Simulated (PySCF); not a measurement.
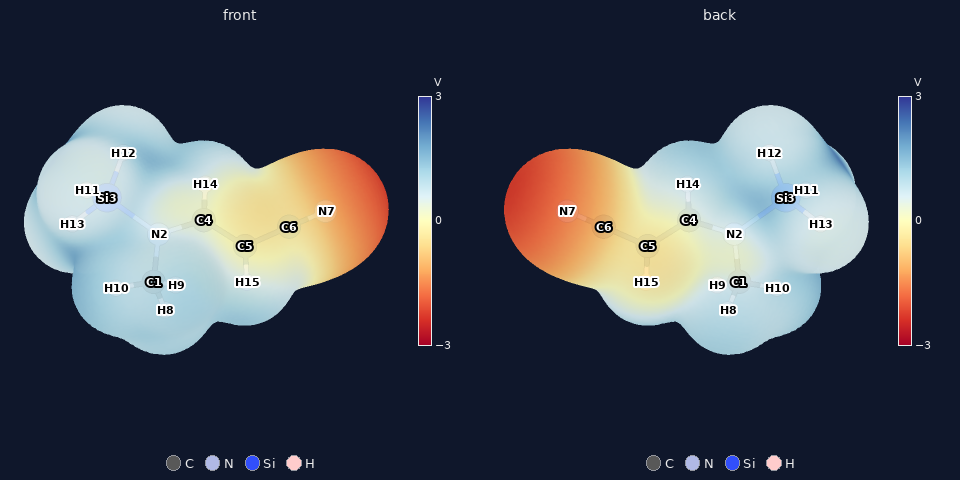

The picture shows: C$_{4}$H$_{8}$N$_{2}$Si (SMILES CN([SiH3])/C=C/C#N). The electrostatic potential painted on the density surface at 0.002 e/bohr³, seen from the front and from behind; the colour scale runs from red (negative) to blue (positive).

Geometry: GFN2-xTB.

Theory: PBE0/pcSseg-1, SCF density, gas phase, non-relativistic (PySCF 2.14.0).

```xyz
15

C    -1.0885   -1.0555    0.6111
N    -0.5219    0.1445    0.0380
Si   -1.5939    1.3571   -0.6164
C     0.8323    0.2597    0.0443
C     1.7208   -0.6276    0.5314
C     3.0935   -0.3675    0.4658
N     4.2244   -0.1662    0.4178
H    -0.7371   -1.9419    0.0767
H    -0.8131   -1.1481    1.6648
H    -2.1722   -1.0138    0.5388
H    -2.4748    1.8018    0.4661
H    -0.7383    2.4265   -1.1112
H    -2.3766    0.7283   -1.6829
H     1.2001    1.1754   -0.3973
H     1.4408   -1.5647    0.9886
```

Question: Which sites attract a positive test charge, and which a negative one?

Answer: A positive charge is drawn to the negative regions and a negative charge to the positive ones. The most negative region (about −2.2 V) lies over N7, the most positive (about +2.0 V) over Si3. N7 is a likely acceptor of a hydrogen bond.

Question: What dipole moment does the calculation give?

Answer: Its dipole moment is 6.73 D.

Run time: the PBE0/pcSseg-1 NMR shielding run behind this (15 atoms in its input) took 1.7 min on one thread of Intel Xeon at 2.5 GHz, with a peak memory of 0.74 GiB. The host was shared with other jobs.
